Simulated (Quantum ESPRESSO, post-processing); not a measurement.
# ZnSe (zinc blende type): gap and tunnelling decay against the lattice constant, part 4 of 4

Aim: the equilibrium lattice constant of ZnSe (zinc blende type), and how gap and tunnelling decay along [001] change around it.

Quantum ESPRESSO 7.5; plane-wave DFT, PBE, GBRV ultrasoft pseudopotentials.

So far. Step 6 (Ground state, a = 5.568 Å): The run needed 10 iterations to bring the estimated error under 1e-09 Ry.

**15. Complex band structure, a = 5.912 Å**

Level of this step: complex band structure by pwcond; plane-wave DFT, PBE, GBRV ultrasoft pseudopotentials (Quantum ESPRESSO).

Input file a6.cbs.in:

```
&inputcond
  outdir = './out'
  prefixl = 'a6.scf'
  band_file = 'a6.cbs'
  ikind = 0
  ewind = 4.0
  epsproj = 1e-05
  nz1 = 7
  energy0 = 3.5
  denergy = -0.1
/
3
  0.00000000 0.00000000 1.00000000
  0.50000000 0.00000000 1.00000000
  0.50000000 0.50000000 1.00000000
46
```

Started as:

```sh
$ OMP_NUM_THREADS=1 mpirun -n 4 pwcond.x -in a6.cbs.in > a6.cbs.out
```

The log of the run:

```text
[banner, memory and clock lines left out]
Program PWCOND v.7.5 starts
[citation notice left out]

[...]
./out/a6.scf.save/

     IMPORTANT: XC functional enforced from input :
     Exchange-correlation= PBE
                           (   1   4   3   4   0   0   0)
     Any further DFT definition will be discarded
     Please, verify this is what you really want

     Reading collected, re-writing distributed wavefunctions

===== INPUT FILE containing the left lead =====

     GEOMETRY:

     lattice parameter (alat)  =       7.8998  a.u.
[...]
-0.3795284   0.0000000   3.4000000
  -0.3795284   0.0000000   3.4000000
  -0.4695405  -0.0000000   3.4000000
[... further energies and points left out ...]
---  E-Ef =   -0.9000000  k =    0.5000000   0.5000000
---  ie =         45  ik =          3
 Nchannels of the left tip =            0
 Right moving states:
   k1(2pi/a)   k2(2pi/a)   E-Ef (eV)
 Left moving states:
   k1(2pi/a)   k2(2pi/a)   E-Ef (eV)

---  E-Ef =   -1.0000000  k =    0.5000000   0.5000000
---  ie =         46  ik =          3
 Nchannels of the left tip =            0
 Right moving states:
   k1(2pi/a)   k2(2pi/a)   E-Ef (eV)
 Left moving states:
   k1(2pi/a)   k2(2pi/a)   E-Ef (eV)

[...]
```

Wall time 5.3 min (4 MPI ranks of Arm Neoverse V1, shared host); peak memory 0.37 GiB.

The run finished, but its numbers are not taken as the system's. The fault: open channels inside the gap, a failure of the reduced basis.

**16. SCF with pw.x, a = 5.998 Å**

Input file a7.scf.in:

```
&control
  prefix = 'a7.scf'
  outdir = './out'
  pseudo_dir = './pseudo'
  calculation = 'scf'
  tprnfor = .true.
/
&system
  ibrav = 0
  nat = 4
  ntyp = 2
  ecutwfc = 40
  ecutrho = 200
  occupations = 'fixed'
  nbnd = 30
/
&electrons
  conv_thr = 1e-09
  mixing_beta = 0.6
  electron_maxstep = 120
/
ATOMIC_SPECIES
  Zn  65.3800  zn_pbe_v1.uspp.F.UPF
  Se  78.9710  se_pbe_v1.uspp.F.UPF
CELL_PARAMETERS angstrom
  4.24122647355691 0.00000000000000 0.00000000000000
  0.00000000000000 4.24122647355691 0.00000000000000
  0.00000000000000 0.00000000000000 5.99800000000000
ATOMIC_POSITIONS crystal
  Zn  0.000000000000 0.000000000000 0.000000000000
  Se  0.500000000000 0.000000000000 0.250000000000
  Zn  0.500000000000 0.500000000000 0.500000000000
  Se  0.000000000000 0.500000000000 0.750000000000
K_POINTS automatic
  6 6 6 0 0 0
```

Started as:

```sh
$ OMP_NUM_THREADS=1 mpirun -n 4 pw.x -nk 4 -in a7.scf.in > a7.scf.out
```

The log of the run:

```text
[banner, memory and clock lines left out]
Program PWSCF v.7.5 starts
[...]
Message from routine setup:
[...]
number of electrons       =        52.00
     number of Kohn-Sham states=           30
     kinetic-energy cutoff     =      40.0000  Ry
     charge density cutoff     =     200.0000  Ry
[...]
number of k points=    40
[...]
Dense  grid:    34707 G-vectors     FFT dimensions: (  40,  40,  54)
[...]
Starting wfcs are   34 randomized atomic wfcs
[...]
estimated scf accuracy    <       0.16116957 Ry
[...]
estimated scf accuracy    <       0.07132631 Ry
[...]
estimated scf accuracy    <       0.00264761 Ry
[...]
estimated scf accuracy    <       0.00029843 Ry
[...]
estimated scf accuracy    <       0.00000443 Ry
[...]
estimated scf accuracy    <       0.00000032 Ry
[...]
estimated scf accuracy    <       0.00000010 Ry
[...]
estimated scf accuracy    <       0.00000001 Ry
[...]
estimated scf accuracy    <          1.5E-09 Ry
[...]
highest occupied, lowest unoccupied level (ev):     4.3048    4.9541
!    total energy              =   -1010.49915580 Ry
     estimated scf accuracy    <          1.2E-10 Ry
[...]
one-electron contribution =    -979.01699293 Ry
     hartree contribution      =     498.83989275 Ry
     xc contribution           =    -143.63546994 Ry
     ewald contribution        =    -386.68658568 Ry
     convergence has been achieved in  10 iterations
[...]
Total force =     0.000000     Total SCF correction =     0.000000
[...]
```

Wall time 23 s (4 MPI ranks); peak memory 0.43 GiB.

Read from the output:

```
free energy                          : -13748.5414 eV
valence top, on the run's zero       : 4.305 eV
conduction bottom, on the run's zero : 4.954 eV
gap by band count                    : 0.6493 eV
```

**17. Complex band structure, a = 5.998 Å**

a7.cbs.in is the input of step 15 with these lines changed:

```diff
@@ -2,4 +2,4 @@
   outdir = './out'
-  prefixl = 'a6.scf'
-  band_file = 'a6.cbs'
+  prefixl = 'a7.scf'
+  band_file = 'a7.cbs'
   ikind = 0
```

Started as:

```sh
$ OMP_NUM_THREADS=1 mpirun -n 4 pwcond.x -in a7.cbs.in > a7.cbs.out
```

The log of the run:

```text
[banner, memory and clock lines left out]
Program PWCOND v.7.5 starts
[citation notice left out]

[...]
./out/a7.scf.save/

     IMPORTANT: XC functional enforced from input :
     Exchange-correlation= PBE
                           (   1   4   3   4   0   0   0)
     Any further DFT definition will be discarded
     Please, verify this is what you really want

     Reading collected, re-writing distributed wavefunctions

===== INPUT FILE containing the left lead =====

     GEOMETRY:

     lattice parameter (alat)  =       8.0148  a.u.
[...]
-0.0750790  -0.0000000   3.4000000
  -0.2218245  -0.0000000   3.4000000
   0.4712536  -0.0000000   3.4000000
[... further energies and points left out ...]
---  E-Ef =   -0.9000000  k =    0.5000000   0.5000000
---  ie =         45  ik =          3
 Nchannels of the left tip =            0
 Right moving states:
   k1(2pi/a)   k2(2pi/a)   E-Ef (eV)
 Left moving states:
   k1(2pi/a)   k2(2pi/a)   E-Ef (eV)

---  E-Ef =   -1.0000000  k =    0.5000000   0.5000000
---  ie =         46  ik =          3
 Nchannels of the left tip =            0
 Right moving states:
   k1(2pi/a)   k2(2pi/a)   E-Ef (eV)
 Left moving states:
   k1(2pi/a)   k2(2pi/a)   E-Ef (eV)

[...]
```

Elapsed: 6.3 min, on 4 MPI ranks; peak memory 0.38 GiB; 25 min of CPU time.

Numbers from this step:

| Item | Value |
| --- | --- |
| peak of the smallest κ at the zone centre | 0.051 Å⁻¹ |
| energy of the peak at the zone centre | 0.3 eV |
| peak of the smallest κ at (1/2, 0) | 0.229 Å⁻¹ |

**18. Self-consistent run, a = 6.084 Å**

a8.scf.in is the input of step 16 with these lines changed:

```diff
@@ -1,3 +1,3 @@
 &control
-  prefix = 'a7.scf'
+  prefix = 'a8.scf'
   outdir = './out'
@@ -25,5 +25,5 @@
 CELL_PARAMETERS angstrom
-  4.24122647355691 0.00000000000000 0.00000000000000
-  0.00000000000000 4.24122647355691 0.00000000000000
-  0.00000000000000 0.00000000000000 5.99800000000000
+  4.30203765673895 0.00000000000000 0.00000000000000
+  0.00000000000000 4.30203765673895 0.00000000000000
+  0.00000000000000 0.00000000000000 6.08400000000000
 ATOMIC_POSITIONS crystal
```

Started as:

```sh
$ OMP_NUM_THREADS=1 mpirun -n 4 pw.x -nk 4 -in a8.scf.in > a8.scf.out
```

The log of the run:

```text
[banner, memory and clock lines left out]
Program PWSCF v.7.5 starts
[...]
Message from routine setup:
[...]
number of electrons       =        52.00
     number of Kohn-Sham states=           30
     kinetic-energy cutoff     =      40.0000  Ry
     charge density cutoff     =     200.0000  Ry
[...]
number of k points=    40
[...]
Dense  grid:    36299 G-vectors     FFT dimensions: (  40,  40,  54)
[...]
Starting wfcs are   34 randomized atomic wfcs
[...]
estimated scf accuracy    <       0.16796279 Ry
[...]
estimated scf accuracy    <       0.07504489 Ry
[...]
estimated scf accuracy    <       0.00263994 Ry
[...]
estimated scf accuracy    <       0.00031428 Ry
[...]
estimated scf accuracy    <       0.00000498 Ry
[...]
estimated scf accuracy    <       0.00000038 Ry
[...]
estimated scf accuracy    <       0.00000010 Ry
[...]
estimated scf accuracy    <          7.3E-09 Ry
[...]
estimated scf accuracy    <          1.4E-09 Ry
[...]
highest occupied, lowest unoccupied level (ev):     3.8503    4.3566
!    total energy              =   -1010.48587123 Ry
     estimated scf accuracy    <          4.7E-11 Ry
[...]
one-electron contribution =    -988.49684217 Ry
     hartree contribution      =     502.80680681 Ry
     xc contribution           =    -143.57523413 Ry
     ewald contribution        =    -381.22060173 Ry
     convergence has been achieved in  10 iterations
[...]
Total force =     0.000000     Total SCF correction =     0.000004
[...]
```

Wall time 24 s (4 MPI ranks); peak memory 0.42 GiB; 95 s of CPU time.

Read from the output:

* free energy: -13748.3607 eV
* valence top, on the run's zero: 3.850 eV
* conduction bottom, on the run's zero: 4.357 eV
* gap by band count: 0.5064 eV

**19. Complex band structure, a = 6.084 Å**

a8.cbs.in is the input of step 17 with these lines changed:

```diff
@@ -2,4 +2,4 @@
   outdir = './out'
-  prefixl = 'a7.scf'
-  band_file = 'a7.cbs'
+  prefixl = 'a8.scf'
+  band_file = 'a8.cbs'
   ikind = 0
```

Started as:

```sh
$ OMP_NUM_THREADS=1 mpirun -n 4 pwcond.x -in a8.cbs.in > a8.cbs.out
```

The log of the run:

```text
[banner, memory and clock lines left out]
Program PWCOND v.7.5 starts
[citation notice left out]

[...]
./out/a8.scf.save/

     IMPORTANT: XC functional enforced from input :
     Exchange-correlation= PBE
                           (   1   4   3   4   0   0   0)
     Any further DFT definition will be discarded
     Please, verify this is what you really want

     Reading collected, re-writing distributed wavefunctions

===== INPUT FILE containing the left lead =====

     GEOMETRY:

     lattice parameter (alat)  =       8.1297  a.u.
[...]
0.0403035   0.0000000   3.4000000
 Left moving states:
   k1(2pi/a)   k2(2pi/a)   E-Ef (eV)
  -0.0403046   0.0000000   3.4000000
[... further energies and points left out ...]
---  E-Ef =   -0.9000000  k =    0.5000000   0.5000000
---  ie =         45  ik =          3
 Nchannels of the left tip =            0
 Right moving states:
   k1(2pi/a)   k2(2pi/a)   E-Ef (eV)
 Left moving states:
   k1(2pi/a)   k2(2pi/a)   E-Ef (eV)

---  E-Ef =   -1.0000000  k =    0.5000000   0.5000000
---  ie =         46  ik =          3
 Nchannels of the left tip =            0
 Right moving states:
   k1(2pi/a)   k2(2pi/a)   E-Ef (eV)
 Left moving states:
   k1(2pi/a)   k2(2pi/a)   E-Ef (eV)

[...]
```

The job ended after 5.6 min (4 MPI ranks; peak memory 0.38 GiB; 23 min of CPU time).

Numbers from this step:

| Item | Value |
| --- | --- |
| peak of the smallest κ at the zone centre | 0.04 Å⁻¹ |
| energy of the peak at the zone centre | 0.2 eV |
| peak of the smallest κ at (1/2, 0) | 0.227 Å⁻¹ |

K across = (0, 0) in the cell's reciprocal vectors; values within 0.0025 1/Å of each other count once, columns are sorted by size at each energy, a dash where no further value was kept. The Im kz of the slowest decaying states by energy, zero at the highest filled level of the SCF mesh:

| energy (eV) | decay 1 (Å⁻¹) | decay 2 (Å⁻¹) | decay 3 (Å⁻¹) |
| --- | --- | --- | --- |
| -1.00 | 0.977 | 1.13 | 1.49 |
| -0.70 | 0.939 | 1.08 | 1.47 |
| -0.50 | 0.915 | 1.05 | 1.46 |
| -0.20 | 0.88 | 1 | 1.45 |
| 0.00 | 0.006 | 0.012 | 0.859 |
| 0.10 | 0.033 | 0.143 | 0.848 |
| 0.30 | 0.04 | 0.238 | 0.827 |
| 0.60 | 0.319 | 0.799 | 0.854 |
| 0.90 | 0.371 | 0.782 | 1.38 |
| 1.10 | 0.396 | 0.751 | 1.36 |
| 1.40 | 0.424 | 0.702 | 1.34 |
| 1.60 | 0.438 | 0.668 | 1.33 |
| 1.90 | 0.453 | 0.612 | 1.31 |
| 2.20 | 0.461 | 0.551 | 1.29 |
| 2.40 | 0.464 | 0.505 | 1.27 |
| 2.70 | 0.424 | 0.464 | 1.25 |
| 3.00 | 0.318 | 0.46 | 1.23 |
| 3.20 | 0.205 | 0.455 | 1.21 |
| 3.50 | 0.122 | 0.443 | 1.19 |

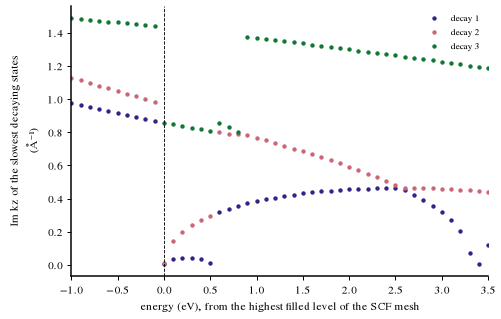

Im kz of the slowest decaying states, plotted against energy.

**20. The series side by side**

Energy, gap and decay by lattice constant:

| a (Å) | energy over the lowest (eV a cell) | gap on the mesh (eV) | slowest κ at mid-gap (1/Å) | at k across | peak of κ at the zone centre (1/Å) |
| --- | --- | --- | --- | --- | --- |
| 5.396 | 0.659 | 1.90 | 0.125 | the zone centre | 0.125 |
| 5.482 | 0.348 | 1.70 | 0.114 | the zone centre | 0.114 |
| 5.568 | 0.145 | 1.50 | 0.103 | the zone centre | 0.103 |
| 5.654 | 0.033 | 1.31 | 0.092 | the zone centre | 0.092 |
| 5.740 | 0.000 | 1.13 | 0.082 | the zone centre | 0.082 |
| 5.826 | 0.034 | 0.96 | 0.071 | the zone centre | 0.071 |
| 5.912 | 0.126 | 0.80 | - | - | - |
| 5.998 | 0.266 | 0.65 | 0.051 | the zone centre | 0.051 |
| 6.084 | 0.446 | 0.51 | 0.040 | the zone centre | 0.040 |

**21. Worked from the printed numbers**

Through 10 Å of barrier T ∝ exp(−2κd) is exp(−20 × 0.125) = 0.082 at a = 5.396 Å and exp(−20 × 0.040) = 0.45 at 6.084 Å, interfaces aside.

**22. Results**

| Property | Result |
| --- | --- |
| lattice constant of least energy | 5.737 Å |
| at a = 5.396 Å: gap, slowest decay at mid-gap | 1.90 eV, 0.125 1/Å |
| at a = 5.482 Å: gap, slowest decay at mid-gap | 1.70 eV, 0.114 1/Å |
| at a = 5.568 Å: gap, slowest decay at mid-gap | 1.50 eV, 0.103 1/Å |
| at a = 5.654 Å: gap, slowest decay at mid-gap | 1.31 eV, 0.092 1/Å |
| at a = 5.740 Å: gap, slowest decay at mid-gap | 1.13 eV, 0.082 1/Å |
| at a = 5.826 Å: gap, slowest decay at mid-gap | 0.96 eV, 0.071 1/Å |
| at a = 5.998 Å: gap, slowest decay at mid-gap | 0.65 eV, 0.051 1/Å |
| at a = 6.084 Å: gap, slowest decay at mid-gap | 0.51 eV, 0.040 1/Å |

At a = 5.740 Å, the point nearest the energy minimum, the gap is 1.13 eV and the slowest state decays with κ = 0.082 1/Å at mid-gap (PBE, GBRV ultrasoft). A third-order Birch-Murnaghan fit puts the least energy at a = 5.737 Å. As the lattice grows from 5.40 to 6.08 Å the gap falls (1.90 to 0.51 eV) and the slowest decay at mid-gap falls (0.125 to 0.040 1/Å). Of the three points across the current, the slowest decay belongs to the zone centre throughout. In a two-band model κ at mid-gap is 0.5123 √(m* E_g/4) with m* in electron masses; the values here ask for m* of 0.05 to 0.13, while κ/E_g runs from 0.066 to 0.079 1/(Å eV). κ at mid-gap is interpolated between grid points. Where the gap is indirect this mass is a fitting number, not a band mass. 1 of the lattice constants gave no usable decay constant. The strain is hydrostatic. Only three points across the current were solved, and the gap is that of the SCF mesh. A semilocal gap is too small, and so are decay constants deep inside it. Spin-orbit coupling is left out; depending on the atoms that carry the levels of interest, it can split and shift them by tens to hundreds of meV.

[Logs are printed without paths, hosts, clocks, repeated set-up lines and the standing remarks that a program may print on its own settings, such as how far it seeks lower states.]

[Hosts, paths, dates, database ids (printed as entryN), source tags and the programs' standing remarks are cut or masked in the printed files.]

[Maps of the electrostatic potential energy from the unnamed code leave out the sawtooth potential of an applied field or a dipole correction, so their vacuum need not be flat; planar profiles and work functions include it.]
